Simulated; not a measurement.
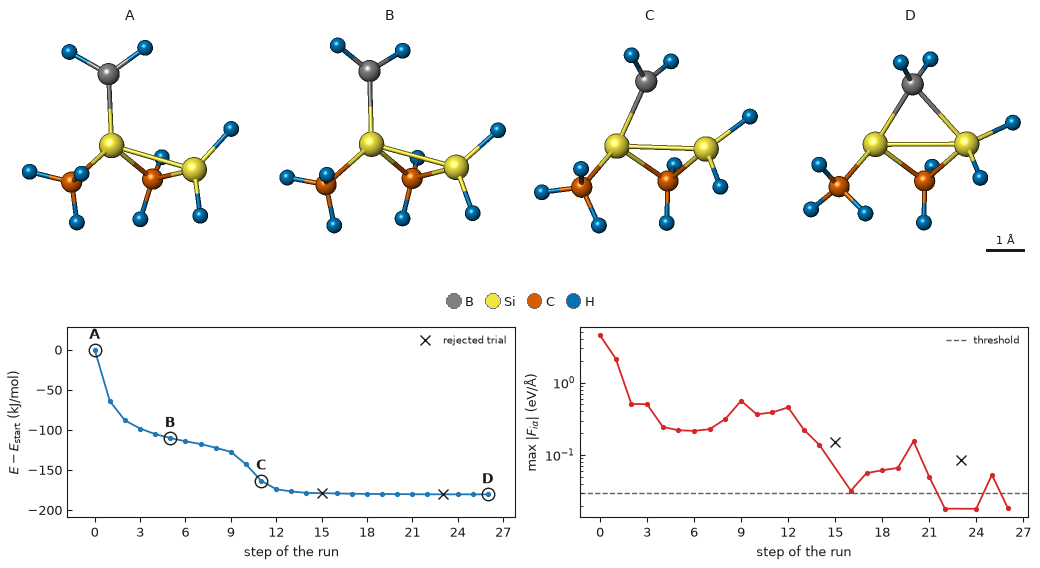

Frames of a relaxation of C₂H₉BSi₂ (coarse preliminary run), marked on the history of the run. Style: ball-and-stick. Shown at a tilt.

The start comes from a force field.

The calculation used RKS PBE-D4/def2-SVP. Settings: force threshold 0.03 eV/Å; at most 200 steps.

> Describe the path.

An H atom moves most after the best rigid fit: 2.08 Å. Largest moves by element: H 2.08 Å, B 0.76 Å, Si 0.72 Å, C 0.38 Å. Near-neighbour distances that change, for instance: B–Si 3.413 → 2.149 Å, C–Si 1.787 → 1.946 Å, Si–Si 2.298 → 2.442 Å, C–Si 1.799 → 1.891 Å. Among the angles between lasting bonds that change: B–Si–Si 108.6° → 57.3°, Si–Si–H 113.8° → 139.4°, B–Si–C 122.1° → 101.7°. The energy falls by 180.3 kJ/mol in 24 accepted moves (26 points after the start). The largest force component goes from 4.5 to 0.019 eV/Å. The line search rejected the trial steps at points 15, 23 of the run, counted from 0. The forces were under the threshold at step 22 (counted from 0), but the run went on from there. The run took 42 s on 4 threads of Arm Neoverse V1, on a shared host. From step 0 to 5: an H atom moves most (0.83 Å), energy −110.0 kJ/mol. From step 5 to 11: an H atom moves most (1.11 Å), energy −53.2 kJ/mol. From step 11 to 26: an H atom moves most (0.64 Å), energy −17.1 kJ/mol.

```tsv
step	E − E(0), kJ/mol	largest force component, eV/Å	note
0	0.00	4.4905	
1	-63.97	2.1535	
2	-88.05	0.5076	
3	-98.17	0.5040	
4	-105.15	0.2454	
5	-110.02	0.2198	
6	-114.09	0.2159	
7	-117.48	0.2278	
8	-122.15	0.3157	
9	-127.28	0.5625	
10	-142.73	0.3645	
11	-163.18	0.3889	
12	-173.87	0.4555	
13	-176.69	0.2248	
14	-178.48	0.1375	
15	-178.26	0.1504	rejected
16	-179.19	0.0322	
17	-179.46	0.0562	
18	-179.73	0.0617	
19	-179.91	0.0664	
20	-179.98	0.1554	
21	-180.16	0.0502	
22	-180.23	0.0182	
23	-180.23	0.0868	rejected
24	-180.28	0.0181	
25	-180.28	0.0534	
26	-180.30	0.0188
```
